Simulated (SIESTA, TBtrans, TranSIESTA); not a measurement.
# Transport through 1 layer of LiF(001) between Ag(100) leads, first of a series

How does the conductance change along a series of junctions, the first being 1 layer of LiF(001) between Ag(100) leads? The current runs along the third cell vector; the first and last atoms are layers of the leads.

Method: PBE, numerical atomic orbitals (DZP), PseudoDojo norm-conserving files converted to PSML; Green functions with half-infinite leads, in the first sound run; inputs show where later runs differ, in SIESTA 5.4.2, TranSIESTA 5.4.2 and TBtrans 5.4.2.

**1. Starting point**

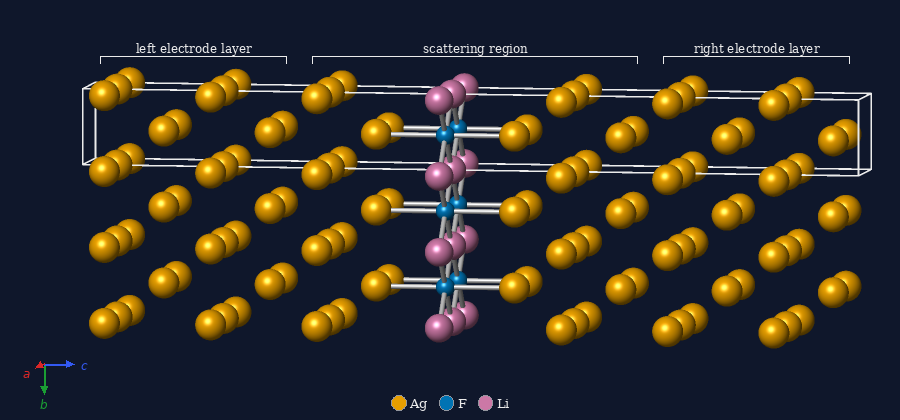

The starting structure, seen from the side, with the c axis across the page (silver orange, fluorine blue, lithium pink). 2×3×1 cells are drawn. Some periodic images of atoms are drawn too.

The cell holds 15 atoms: 13 Ag, 1 F and 1 Li. Its edges and angles: a = 2.934 Å, b = 2.934 Å, c = 30.300 Å, α = 90.0°, β = 90.0°, γ = 90.0°. Regions: left electrode layer, 4 atoms (4 Ag); scattering region, 7 atoms (5 Ag, 1 F and 1 Li); right electrode layer, 4 atoms (4 Ag). The structure's axis is c.

As a file:

```xyz
15
Lattice="2.9345 0.0000 0.0000 0.0000 2.9345 0.0000 0.0000 0.0000 30.3000" Properties=species:S:1:pos:R:3 pbc="T T T"
Ag    0.0000    0.0000    1.0375
Ag    1.4672    1.4672    3.1125
Ag    0.0000    0.0000    5.1875
Ag    1.4672    1.4672    7.2625
Ag    0.0000    0.0000    9.3375
Ag    1.4672    1.4672   11.4125
F     1.4672    1.4672   14.1125
Li    0.0000    0.0000   14.1125
Ag    1.4672    1.4672   16.8125
Ag    0.0000    0.0000   18.8875
Ag    1.4672    1.4672   20.9625
Ag    0.0000    0.0000   23.0375
Ag    1.4672    1.4672   25.1125
Ag    0.0000    0.0000   27.1875
Ag    1.4672    1.4672   29.2625
```

**2. One principal layer of the lead**

The half-infinite leads enter through self-energies, which come from the Hamiltonian of one bulk principal layer. This run also gives the lead's Fermi level, to which the junction is matched.

ELEC.fdf

```
SystemLabel ELEC
NumberOfAtoms 4
NumberOfSpecies 3
%block ChemicalSpeciesLabel
  1 47 Ag
  2 9 F
  3 3 Li
%endblock ChemicalSpeciesLabel
LatticeConstant 1.0 Ang
%block LatticeVectors
  2.934493 0.000000 0.000000
  0.000000 2.934493 0.000000
  0.000000 0.000000 8.300000
%endblock LatticeVectors
AtomicCoordinatesFormat Ang
%block AtomicCoordinatesAndAtomicSpecies
  0.000000 0.000000 1.037500 1
  1.467247 1.467247 3.112500 1
  0.000000 0.000000 5.187500 1
  1.467247 1.467247 7.262500 1
%endblock AtomicCoordinatesAndAtomicSpecies
XC.Functional GGA
XC.Authors PBE
PAO.BasisSize DZP
PAO.EnergyShift 0.01 Ry
PAO.SplitNorm 0.15
Mesh.Cutoff 300 Ry
ElectronicTemperature 300 K
Spin non-polarized
MaxSCFIterations 200
SCF.MustConverge true
SCF.DM.Tolerance 0.0001
SCF.H.Tolerance 0.001 eV
SCF.Mixer.Method Pulay
SCF.Mixer.Weight 0.05
SCF.Mixer.History 10
WriteMullikenPop 1
PAO.Polarization.NonPerturbative true
%block kgrid.MonkhorstPack
  10 0 0 0.0
  0 10 0 0.0
  0 0 12 0.0
%endblock kgrid.MonkhorstPack
Diag.ParallelOverK true
TS.HS.Save true
TS.DE.Save true
```

The run is started by

```sh
OMP_NUM_THREADS=1 mpirun -n 8 siesta ELEC.fdf > s0.lead.out
```

What it wrote:

```text
[set-up: chosen lines alone; mixer, timer, moment and ruler lines and repeats of a warning are left out throughout]
                           *  WELCOME TO SIESTA  *
reinit: Reading from file ELEC.fdf
reinit: System Label: ELEC
Semicore shell(s) with  8 electrons included in the valence for Ag
Semicore shell(s) with  2 electrons included in the valence for Li
%block PAO.Basis                 # Define Basis set
# WARNING: This information might be incomplete!
Ag                    5                    # Species label, number of l-shells
 n=4   0   1                         # n, l, Nzeta
   2.481
   1.000
 n=5   0   2                         # n, l, Nzeta
   6.899      5.057
   1.000      1.000
 n=4   1   1                         # n, l, Nzeta
   2.799
   1.000
 n=5   1   1                         # n, l, Nzeta
   6.899
   1.000
 n=4   2   2                         # n, l, Nzeta
   4.369      2.859
   1.000      1.000
F                     3                    # Species label, number of l-shells
 n=2   0   2                         # n, l, Nzeta
   3.215      2.050
   1.000      1.000
 n=2   1   2                         # n, l, Nzeta
   3.929      2.489
   1.000      1.000
 n=3   2   1                         # n, l, Nzeta
   3.929
   1.000
Li                    3                    # Species label, number of l-shells
 n=1   0   1                         # n, l, Nzeta
   2.447
   1.000
 n=2   0   2                         # n, l, Nzeta
   8.986      6.783
   1.000      1.000
 n=2   1   1                         # n, l, Nzeta
   8.986
   1.000
%endblock PAO.Basis
siesta: System type = bulk
initatomlists: Number of atoms, orbitals, and projectors:      4    76    72
redata: Spin configuration                          = none
redata: Mesh Cutoff                                 =   300.0000 Ry
redata: Max. number of SCF Iter                     =      200
Total number of electrons:    76.000000
siesta: k-grid: Number of k-points = 660
Attempting to read DM from file... Failed...
InitMesh: MESH = 32 x 32 x 90 = 92160
InitMesh: Mesh cutoff (required, used) =   300.000   324.961 Ry
[...]
iscf     Eharris(eV)        E_KS(eV)     FreeEng(eV)     dDmax    Ef(eV) dHmax(eV)
   scf:    1   -16813.320232   -16851.165799   -16851.169109  1.344893 -0.320933 13.184916
   scf:    2   -16860.070717   -16855.728457   -16855.730987  0.179246 -0.621966 11.371244
   scf:    3   -16873.970710   -16868.509598   -16868.513023  0.853239 -1.947045  0.536641
   scf:    4   -16868.221364   -16868.425286   -16868.428471  0.082885 -2.102119  0.939258
   scf:    5   -16868.576825   -16868.511838   -16868.515224  0.074983 -2.140348  0.404751
   scf:    6   -16868.531860   -16868.528106   -16868.531487  0.037732 -2.114794  0.048035
   scf:    7   -16868.525503   -16868.527459   -16868.530846  0.013138 -2.123498  0.095260
mix: Pulay -- inversion failed, > SVD [rank/size] 4 / 6
   scf:    8   -16868.528881   -16868.528330   -16868.531717  0.004718 -2.115135  0.020217
   scf:    9   -16868.528412   -16868.528379   -16868.531765  0.001922 -2.115201  0.005192
   scf:   10   -16868.528385   -16868.528383   -16868.531769  0.000609 -2.115231  0.000481
   scf:   11   -16868.528383   -16868.528383   -16868.531768  0.000185 -2.115243  0.000938
   scf:   12   -16868.528383   -16868.528383   -16868.531768  0.000060 -2.115252  0.001376
   scf:   13   -16868.528383   -16868.528383   -16868.531769  0.000138 -2.115308  0.000025
   scf:   14   -16868.528383   -16868.528383   -16868.531769  0.000000 -2.115308  0.000022
SCF Convergence by DM+H criterion
max |DM_out - DM_in|         :     0.0000004490
max |H_out - H_in|      (eV) :     0.0000222612
SCF cycle converged after 14 iterations
[...]
siesta: E_KS(eV) =           -16868.5284
[...]
Max    0.003263    constrained
[...]
siesta: Final energy (eV):
siesta:  Band Struct. =   -2409.512010
siesta:       Kinetic =    5764.240792
siesta:       Hartree =    3974.361369
siesta:         Edftu =       0.000000
siesta:       Eso     =       0.000000
siesta:    Ext. field =       0.000000
siesta:         Exch. =   -2381.760630
siesta:         Corr. =    -137.866713
siesta:     Bulk bias =       0.000000
siesta:   Exch.-corr. =   -2519.627343
siesta:  Ion-electron =  -14013.649716
siesta:       Ion-ion =  -10073.853485
siesta:       Ekinion =       0.000000
siesta: D3 dispersion =       0.000000
siesta:         Total =  -16868.528383
siesta:         Fermi =      -2.115308
[...]
WARNING: BASIS_ENTHALPY and BASIS_HARRIS_ENTHALPY files are deprecated. They will be removed in future releases.
[...]
Mulliken Atomic Populations:
Atom #   charge [q] valence [e]  Species
     1    -0.000000   19.000000  Ag
     2     0.000000   19.000000  Ag
     3    -0.000000   19.000000  Ag
     4     0.000000   19.000000  Ag
--------------------
 Total    -0.000000
[...]
Job completed
Job completed
```

It took 9.9 s on 8 MPI ranks of Arm Neoverse V1, shared host; peak memory 1.4 GiB.

Numbers from this step:

```
free energy                                    : -16868.5318 eV
Fermi energy                                   : -2.115 eV
orbitals                                       : 76
largest coupling past the next principal layer : 0 eV
```

SIESTA lists orbital radii in bohr. The longest on the lead's atoms, 6.90 bohr, is 3.65 Å, so two such orbitals overlap up to 7.30 Å; the nearest atoms of layers two apart are 10.58 Å apart. The projectors of the pseudopotentials let the Hamiltonian reach a little farther than the overlap.

The open system couples each principal layer to its neighbours alone. The stored Hamiltonian has no element past the next layer.

(Part 1 of 5 ends here.)

[Logs are printed without paths, hosts, clocks, repeated set-up lines and the standing remarks that a program may print on its own settings, such as how far it seeks lower states.]

[Hosts, paths, dates, database ids (printed as entryN), source tags and the programs' standing remarks are cut or masked in the printed files.]

[The hand estimate by Mott's formula is printed only where it lies within 25 % of the full integral.]
